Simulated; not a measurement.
# Ru-Os-Ru stack of (111) layers: phonon-mediated transition temperature

Aim: the phonon-mediated transition temperature of Ru-Os-Ru stack of (111) layers at ambient pressure, over a range of μ*. The cell shown first is a relaxed one, from steps not shown here.

Program: an electronic-structure code. Level of theory: DFT PBE, scalar-relativistic, plane waves, PAW; PAW set soft_1. Results are calculated unless marked as measured.

In doubt: the program doubts the meshes or the phonons of the coupling sums, which bears on λ, Tc and transport values.

## Step 1: The cell after earlier relaxation steps

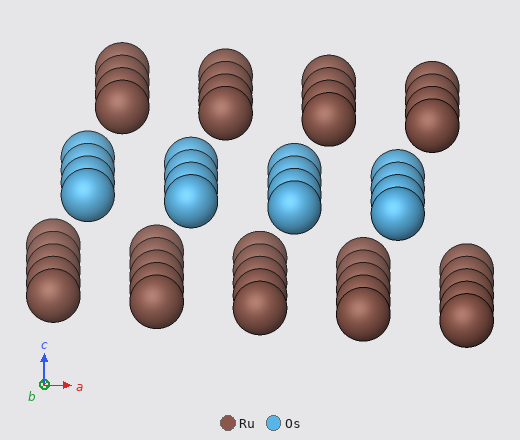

The cell as given, nearly edge on (ruthenium brown, osmium blue). 4×4×1 cells are drawn. Some periodic images of atoms are drawn too.

The cell holds 3 atoms: 2 Ru and 1 Os. Cell: a = 2.685 Å, b = 2.685 Å, c = 32.649 Å, α = 90.0°, β = 90.0°, γ = 120.0°. Vacuum lies along c.

## Step 2: Electron–phonon run: q 3×3×1, k 9×9×1, scattering 18×18×1

The run that gives the couplings also evaluates McMillan's and Allen and Dynes's formulas and, where asked, the Eliashberg equations, over a range of μ*.

File input.yaml:

```yaml
crystal:
  lattice:
    - [2.6845697341, 0.0, 0.0]
    - [-1.342284867, 2.324905588, 0.0]
    - [0.0, 0.0, 32.6490652006]
  atoms:
    - { symbol: Ru, position: [0.0, 0.0, 0.17088003] }
    - { symbol: Os, position: [0.3333333333, 0.6666666667, 0.2362170234] }
    - { symbol: Ru, position: [0.6666666667, 0.3333333333, 0.3015540168] }
  periodic: [true, true, false]
kpoints:
  mp_grid: { grid: [9, 9, 1] }
hamiltonian:
  xc: pbe
  pseudopotentials: { kind: paw, paw: { folder: soft_1 } }
scf:
  occupations: { method: methfessel_paxton, width: 0.2 }
output:
  eigenvalues: true
phonons:
  method: dfpt
  qmesh: [3, 3, 1]
  temperatures: { t_max: 1000, t_step: 50 }
  qpath:
    path:
      - [0.0, 0.0, 0.0]
      - [0.5, 0.0, 0.0]
      - [0.33333333, 0.33333333, 0.0]
      - [0.0, 0.0, 0.0]
    npoints: 10
  electrical_resistivity:
    mesh: [18, 18, 1]
    temperatures: [20.0, 50.0, 77.0, 100.0, 150.0, 200.0, 300.0, 400.0, 600.0, 800.0]
  superconductivity: { mesh: [18, 18, 1] }
```

Started as:

```sh
> dft run input.yaml --threads 4 --pin off --max-ram 12288MiB --backend cpu --events-out ev --progress --plain --runs-dir out
```

Numbers of over 12 decimals in the logs are rounded to 6 here.

The log of the run:

```text
Warning: crystal.symmetry: narrowed to the stabiliser of the run's FFT grids — unitary ops 12 → 6. A phonons.method: dfpt run fills in the rows of the dynamical matrix that it does not solve by its symmetry operations, which is exact only for operations that map its FFT grids onto themselves: filled in by any other, the frequencies could depend on the order in which like atoms are typed, or, by more than the grids' own error, on where the crystal sits among the grids' points. Excluded: 6 operations. The run can therefore solve more perturbations, solve them on more k-points, or both, and cost more. [rest of the remark cut]
Engine: dft, aarch64-unknown-linux-gnu
Pseudopotentials: kind: paw
Pseudopotential: Ru, paw, valence charge 16, recommended cutoff 420 eV (normal), soft_1/Ru.paw
Pseudopotential: Os, paw, valence charge 16, recommended cutoff 420 eV (normal), soft_1/Os.paw
Functional definition: PBE
  parameter kappa = 0.804
  parameter beta = 0.066725
  exchange = pbe_x(kappa = kappa, mu = beta*pi^2/3)
  correlation = pbe_c(beta = beta)
Crystal: 3 atoms, lattice volume = 203.775 Å³
Basis set: ecut = 420 eV, 4027 PW (Γ), exchange–correlation on 36×36×450 points (8 copies of the dense FFT grid, shifted against one another)
Bands: 29, of which v1, the nominal top of the filled ones, is band 24 counted from 1 (23 counted from 0)
Symmetry: 12 space group operations
k-points: 12 of 81 (irreducible under 6 space group operations, time reversal used)
Non-local potential: Ru, projectors of the file, l = 0: 3, l = 1: 2, l = 2: 2, l = 3: 1
Non-local potential: Os, projectors of the file, l = 0: 3, l = 1: 2, l = 2: 2, l = 3: 1
PAW form: soft (Blöchl's): semilocal exchange-correlation on the pseudo side does not see the compensation charge
PAW one-centre angular grid: Ru, 590 points (default); XC on 64 Gauss nodes
PAW one-centre angular grid: Os, 590 points (default); XC on 64 Gauss nodes
Initial density: superposition of atomic densities (neutral atoms: chi_scale 0, normalization atom)
Initial wavefunctions: pseudopotential atomic-orbital guess
Functional: x = pbe(κ = 0.804, μ = 0.219515), c = pbe(β = 0.066725)
SCF iter   1: F=—  HF=-23143.360783 eV  |F-HF|=—  |Δ(HF+E_count)|=         —  Δρ=5.76e-2  dr2=1.94e1  ethr=3.10e-3  ⟨swp⟩=16.1  Hψ=6392  notcnv=0  defer=2
automatic band count: the SCF goes on with 34 bands, as 29 were too few: they end inside the smearing window of the response
preconditioner: auto → LDOS  [metal: Δε(μ)=0.035 eV  Ē_g=8.338 eV  σ=0.200 eV  W_gap=0.15  n_scr=22 (ndim 8)  ℏωp=12.7 eV  f_vac=0.736  D(μ)=3.64/eV (n_scr^D=18)  β→1.0]
SCF iter   2: F=—  HF=-23142.566854 eV  |F-HF|=—  |Δ(HF+E_count)|=   7.94e-1  S|Δr|=    0.00e0  Δρ=4.45e-2  dr2=5.81e0  ethr=3.10e-3  ⟨swp⟩=4.8  Hψ=1313  notcnv=0  defer=34
SCF iter   3: F=—  HF=-23141.339936 eV  |F-HF|=—  |Δ(HF+E_count)|=    1.23e0  S|Δr|=    0.00e0  Δρ=1.08e-2  dr2=9.88e-1  ethr=3.10e-3  ⟨swp⟩=4.4  Hψ=1264  notcnv=0  defer=33
SCF iter   4: F=—  HF=-23141.271509 eV  |F-HF|=—  |Δ(HF+E_count)|=   6.84e-2  S|Δr|=    0.00e0  Δρ=3.75e-3  dr2=7.50e-2  ethr=2.06e-3  ⟨swp⟩=2.1  Hψ=530  notcnv=0  defer=33
SCF iter   5: F=—  HF=-23141.273672 eV  |F-HF|=—  |Δ(HF+E_count)|=   2.16e-3  S|Δr|=    0.00e0  Δρ=1.21e-3  dr2=3.00e-3  ethr=1.56e-4  ⟨swp⟩=3.8  Hψ=843  notcnv=0  defer=33
SCF iter   6: F=—  HF=-23141.273784 eV  |F-HF|=—  |Δ(HF+E_count)|=   1.12e-4  S|Δr|=    0.00e0  Δρ=8.79e-4  dr2=3.05e-3  ethr=6.26e-6  ⟨swp⟩=4.2  Hψ=980  notcnv=0  defer=33
SCF iter   7: F=—  HF=-23141.273204 eV  |F-HF|=—  |Δ(HF+E_count)|=   5.80e-4  S|Δr|=    0.00e0  Δρ=3.49e-4  dr2=4.16e-4  ethr=6.26e-6  ⟨swp⟩=2.9  Hψ=655  notcnv=0  defer=33
SCF iter   8: F=—  HF=-23141.273136 eV  |F-HF|=—  |Δ(HF+E_count)|=   6.82e-5  S|Δr|=    0.00e0  Δρ=5.92e-5  dr2=1.55e-5  ethr=8.66e-7  ⟨swp⟩=3.8  Hψ=815  notcnv=0  defer=33
SCF iter   9: F=—  HF=-23141.273141 eV  |F-HF|=—  |Δ(HF+E_count)|=   5.19e-6  S|Δr|=    0.00e0  Δρ=5.87e-5  dr2=1.47e-5  ethr=3.23e-8  ⟨swp⟩=4.0  Hψ=954  notcnv=0  defer=33
SCF iter  10: F=—  HF=-23141.273146 eV  |F-HF|=—  |Δ(HF+E_count)|=   4.56e-6  S|Δr|=    0.00e0  Δρ=2.03e-5  dr2=1.98e-6  ethr=3.05e-8  ⟨swp⟩=3.1  Hψ=621  notcnv=0  defer=33
[...]
SCF 1 converged in 14 iterations: F = -23141.273110 eV  dr2 = 6.63e-12
  greatest PAW one-centre occupation: 1.000 electrons in one spin orbital (limit 2), on the Os atom at site 1 (counted from 0), in its partial waves of l = 0
phonons: the bands overlap, so this run is a metal and interpolates without the dipole-dipole term. If the crystal is really an insulator or semiconductor, its LO-TO splitting is missing
NSCF: frozen V_eff on 12 k-points
NSCF: frozen V_eff on 25 k-points
DFPT response loops at q = (0, 0, 0) (fractional): preconditioner auto → none (partly filled bands, converged f_vac=0.742); β = 0.50; Broyden in place of MSR1
NSCF: frozen V_eff on 90 k-points
DFPT response loops at q = (0, 0.333333, 0) (fractional): mixed as the last ones told, above
NSCF: frozen V_eff on 90 k-points
DFPT response loops at q = (0.333333, 0.333333, 0) (fractional): mixed as the last ones told, above
Bands: 34, of which v1, the nominal top of the filled ones, is band 24 counted from 1 (23 counted from 0)
k-points: 12 of 81
[...]
SCF iter   5: F=—  HF=-23141.273672 eV  |F-HF|=—  |Δ(HF+E_count)|=   2.16e-3  S|Δr|=    0.00e0  Δρ=1.21e-3  dr2=3.00e-3  ethr=1.56e-4  ⟨swp⟩=3.8  Hψ=843  notcnv=0  defer=33
SCF iter   6: F=—  HF=-23141.273784 eV  |F-HF|=—  |Δ(HF+E_count)|=   1.12e-4  S|Δr|=    0.00e0  Δρ=8.79e-4  dr2=3.05e-3  ethr=6.26e-6  ⟨swp⟩=4.2  Hψ=980  notcnv=0  defer=33
SCF iter   7: F=—  HF=-23141.273204 eV  |F-HF|=—  |Δ(HF+E_count)|=   5.80e-4  S|Δr|=    0.00e0  Δρ=3.49e-4  dr2=4.16e-4  ethr=6.26e-6  ⟨swp⟩=2.9  Hψ=655  notcnv=0  defer=33
SCF iter   8: F=—  HF=-23141.273136 eV  |F-HF|=—  |Δ(HF+E_count)|=   6.82e-5  S|Δr|=    0.00e0  Δρ=5.92e-5  dr2=1.55e-5  ethr=8.66e-7  ⟨swp⟩=3.8  Hψ=815  notcnv=0  defer=33
SCF iter   9: F=—  HF=-23141.273141 eV  |F-HF|=—  |Δ(HF+E_count)|=   5.19e-6  S|Δr|=    0.00e0  Δρ=5.87e-5  dr2=1.47e-5  ethr=3.23e-8  ⟨swp⟩=4.0  Hψ=954  notcnv=0  defer=33
SCF iter  10: F=—  HF=-23141.273146 eV  |F-HF|=—  |Δ(HF+E_count)|=   4.56e-6  S|Δr|=    0.00e0  Δρ=2.03e-5  dr2=1.98e-6  ethr=3.05e-8  ⟨swp⟩=3.1  Hψ=621  notcnv=0  defer=33
SCF iter  11: F=—  HF=-23141.273110 eV  |F-HF|=—  |Δ(HF+E_count)|=   3.55e-5  S|Δr|=    0.00e0  Δρ=6.08e-6  dr2=1.72e-7  ethr=4.12e-9  ⟨swp⟩=2.9  Hψ=720  notcnv=0  defer=33
[...]
300.00      3.2541e1              no      3.2541e1      3.2541e1      0.0000e0        3.7024e1          3.2525e1
    400.00      4.4484e1              no      4.4484e1      4.4484e1      0.0000e0        5.0445e1          4.4402e1
    600.00      6.7193e1              no      6.7193e1      6.7193e1      0.0000e0        7.6051e1          6.6998e1
    800.00      8.9173e1              no      8.9173e1      8.9173e1      0.0000e0        1.0081e2          8.8897e1
  sheet resistance at 20 K: 0.04456 Ω
  mean free path at 20 K (of a tensor half of its trace): 19150 nm by what each carries, 12986 by the Fermi surface alone
  Hall coefficient in a weak field at 20 K (along the normal): 7.716e-10 m³/C (as a tensor it moves by 25.9 % between the two finest meshes); by each state's relaxation time: 1.051e-9 m³/C; by a constant relaxation time: 4.032e-10 m³/C
  sheet resistance at 50 K: 2.922 Ω
  mean free path at 50 K (of a tensor half of its trace): 308 nm by what each carries, 198 by the Fermi surface alone
  Hall coefficient in a weak field at 50 K (along the normal): 8.847e-10 m³/C (as a tensor it moves by 2.8 % between the two finest meshes); by each state's relaxation time: 8.818e-10 m³/C; by a constant relaxation time: 4.055e-10 m³/C
  sheet resistance at 77 K: 11.15 Ω
  mean free path at 77 K (of a tensor half of its trace): 78.6 nm by what each carries, 51.9 by the Fermi surface alone
  Hall coefficient in a weak field at 77 K (along the normal): 8.780e-10 m³/C (as a tensor it moves by 4.1 % between the two finest meshes); by each state's relaxation time: 7.827e-10 m³/C; by a constant relaxation time: 4.061e-10 m³/C
  sheet resistance at 100 K: 20.30 Ω
  mean free path at 100 K (of a tensor half of its trace): 42.1 nm by what each carries, 28.5 by the Fermi surface alone
  Hall coefficient in a weak field at 100 K (along the normal): 8.604e-10 m³/C (as a tensor it moves by 6.6 % between the two finest meshes); by each state's relaxation time: 7.318e-10 m³/C; by a constant relaxation time: 4.066e-10 m³/C
  sheet resistance at 150 K: 41.13 Ω
  mean free path at 150 K (of a tensor half of its trace): 20.2 nm by what each carries, 14.1 by the Fermi surface alone
  Hall coefficient in a weak field at 150 K (along the normal): 8.253e-10 m³/C (as a tensor it moves by 7.4 % between the two finest meshes); by each state's relaxation time: 6.825e-10 m³/C; by a constant relaxation time: 4.083e-10 m³/C
  sheet resistance at 200 K: 61.30 Ω
  mean free path at 200 K (of a tensor half of its trace): 13.4 nm by what each carries, 9.44 by the Fermi surface alone
  Hall coefficient in a weak field at 200 K (along the normal): 8.109e-10 m³/C (as a tensor it moves by 5.3 % between the two finest meshes); by each state's relaxation time: 6.688e-10 m³/C; by a constant relaxation time: 4.109e-10 m³/C
  sheet resistance at 300 K: 99.67 Ω
  mean free path at 300 K (of a tensor half of its trace): 8.22 nm by what each carries, 5.81 by the Fermi surface alone
  Hall coefficient in a weak field at 300 K (along the normal): 8.095e-10 m³/C (as a tensor it moves by 2.8 % between the two finest meshes); by each state's relaxation time: 6.684e-10 m³/C; by a constant relaxation time: 4.176e-10 m³/C
  sheet resistance at 400 K: 136.3 Ω
  mean free path at 400 K (of a tensor half of its trace): 6.01 nm by what each carries, 4.25 by the Fermi surface alone
  Hall coefficient in a weak field at 400 K (along the normal): 8.192e-10 m³/C (as a tensor it moves by 2.4 % between the two finest meshes); by each state's relaxation time: 6.761e-10 m³/C; by a constant relaxation time: 4.248e-10 m³/C
  sheet resistance at 600 K: 205.8 Ω
  mean free path at 600 K (of a tensor half of its trace): 3.96 nm by what each carries, 2.81 by the Fermi surface alone
  Hall coefficient in a weak field at 600 K (along the normal): 8.430e-10 m³/C (as a tensor it moves by 2.9 % between the two finest meshes); by each state's relaxation time: 6.935e-10 m³/C; by a constant relaxation time: 4.365e-10 m³/C
  sheet resistance at 800 K: 273.1 Ω
  mean free path at 800 K (of a tensor half of its trace): 2.96 nm by what each carries, 2.12 by the Fermi surface alone
  Hall coefficient in a weak field at 800 K (along the normal): 8.621e-10 m³/C (as a tensor it moves by 3.8 % between the two finest meshes); by each state's relaxation time: 7.071e-10 m³/C; by a constant relaxation time: 4.444e-10 m³/C
  the resistivity times a path that all electrons share, by the Fermi surface of the deck's mesh alone (half of the trace): 1.889e-15 Ω·m²
  not converged in the mesh (λ; λ_tr; the resistivity at 20 K by 78.90 %; the resistivity at 50 K by 94.97 %; the resistivity at 77 K by 75.48 %; the resistivity at 100 K by 62.76 %; the resistivity at 150 K by 40.47 %; the resistivity at 200 K by 26.29 %; the resistivity at 300 K by 12.80 %; the resistivity at 400 K by 7.41 %; the resistivity at 600 K by 3.33 %; the resistivity at 800 K by 2.50 %): between neighbour [...]
  vibrations of 9 cells: unjudged by the run; compare a larger repeat
  the changes of the potential over all sites missed a rigid shift's by 0.20 % (the site terms' by 0.01 %)
  at the force constants' own smearing the fine mesh and the k-points of their solves give squared frequencies that differ by 37.9 % of the larger at the most, at (0.3333, 0.3333, 0)
--- Superconductivity: potentials and phonons of a 3×3×1 supercell ---
           mesh         λ    ħω_log (meV)  μ* declared at (meV)
        18×18×1    0.5579          17.067               18.736
          9×9×1    0.8426          15.921               17.467
  λ by the species' shares of the modes' patterns: Ru 0.3318, Os 0.2261
  with the Fermi level up to 27.2 meV (the hardest mode) off, states and modes as they are: density of states 1.2130 to 1.3665 /eV of one spin and cell, λ 0.4987 to 0.5703
  transition temperature on the deck's mesh (K), isotropic and anisotropic, restricted to the Fermi surface (FSR) and over the full bandwidth (FBW), and the last with the density of states resolved in a narrower window:
        μ*   McMillan   Allen–Dynes      iso. FSR      iso. FBW    aniso. FSR    aniso. FBW  narrow window
      0.08      4.515         4.637         4.394         4.307         4.826         4.714          4.711
      0.10      3.592         3.680         3.403         3.339         3.823         3.738          3.735
      0.12      2.770         2.832         2.553         2.508         2.953         2.893          2.890
      0.13      2.399         2.451         2.182         2.144         2.569         2.519          2.516
      0.14      2.056         2.099         1.845         1.814         2.218         2.177          2.175
      0.16      1.457         1.485         1.273         1.255         1.612         1.588          1.586
      0.20      0.603         0.613         0.505         0.502         0.760         0.756          0.755
  isotope coefficients −∂ln Tc/∂ln M under μ* = 0.13, the force constants as they are, of the isotropic transitions restricted to the Fermi surface and over the full bandwidth: Ru 0.183 and 0.179, Os 0.180 and 0.177
  gaps at the Fermi level over the full bandwidth under μ* = 0.1, 0.935 K: 0.204 to 0.780 meV
  gaps at the Fermi level over the full bandwidth under μ* = 0.13, 0.630 K: 0.102 to 0.537 meV
  gaps at the Fermi level over the full bandwidth under μ* = 0.16, 0.397 K: 0.038 to 0.347 meV
  not converged in the mesh (λ, the transition temperature): between neighbouring meshes, the two finest first, λ moves by 51.03 % and the anisotropic transition temperature over the full bandwidth at μ* = 0.13 by 223.35 %; converged means that the two finest part by at most 2.00 % and 5.00 %
  vibrations of 9 cells: unjudged by the run; compare a larger repeat
  the changes of the potential over all sites missed a rigid shift's by 0.20 % (the site terms' by 0.01 %)
  at the force constants' own smearing the fine mesh and the k-points of their solves give squared frequencies that differ by 37.9 % of the larger at the most, at (0.3333, 0.3333, 0)
[key lines of the parts left out:]
SCF converged after 14 iterations
Free energy (F): -23141.273110 eV
Fermi energy:    -4.879437 eV
```

Run time: 4.5 min. Hardware: 4 threads of Arm Neoverse V1, shared host; peak memory 2.7 GiB; 17 min of CPU time.

The column dr2 measures how far the density is from self-consistency, as an energy; F and HF (Harris–Foulkes) agree once it is small.

Numbers from this step:

* metallic on mesh: yes
* gap on the k-mesh: 0 eV
* zero point energy: 0.08814 eV/cell
* share of imaginary modes in the plain interpolation between solved wavevectors: 0.0045
* highest frequency, solved or plainly interpolated: 227.6 cm⁻¹
* cell height: 32.65 Å
* sheet resistance 300K: 99.67 Ω/square, mean in the plane
* resistivity at 300 K: 32.54 μΩ cm, mean of the axes, of the whole cell with its vacuum
* coupling constant λ: 0.5579
* density of states at the Fermi level: 1.341 states/eV a spin and cell
* log mean phonon energy ħω_log: 17.07 meV
* transport coupling constant λ_tr: 0.5579, 0.5579, 0 (xx, yy, zz)
* Drude plasma energy: 4.245, 4.245, 0 eV (xx, yy, zz), of the whole cell with its vacuum
* second-moment phonon energy ħω₂: 18.74 meV

Transition temperatures:

```
  μ*  McMillan Tc (K)  Allen–Dynes Tc (K)  isotropic Fermi-surface Tc (K)  isotropic full bandwidth Tc (K)  anisotropic Fermi-surface Tc (K)  anisotropic full bandwidth Tc (K)  anisotropic narrow window Tc (K)
0.08             4.52                4.64                            4.39                             4.31                              4.83                               4.71                              4.71
 0.1             3.59                3.68                             3.4                             3.34                              3.82                               3.74                              3.74
0.12             2.77                2.83                            2.55                             2.51                              2.95                               2.89                              2.89
0.13              2.4                2.45                            2.18                             2.14                              2.57                               2.52                              2.52
0.14             2.06                 2.1                            1.84                             1.81                              2.22                               2.18                              2.17
0.16             1.46                1.48                            1.27                             1.25                              1.61                               1.59                              1.59
 0.2            0.603               0.613                           0.505                            0.502                              0.76                              0.756                             0.755
```

[end of part 1 of 3]

[Logs are printed without paths, hosts, clocks, repeated set-up lines and the standing remarks that a program may print on its own settings, such as how far it seeks lower states.]

[Hosts, paths, dates, database ids (printed as entryN), source tags and the programs' standing remarks are cut or masked in the printed files.]
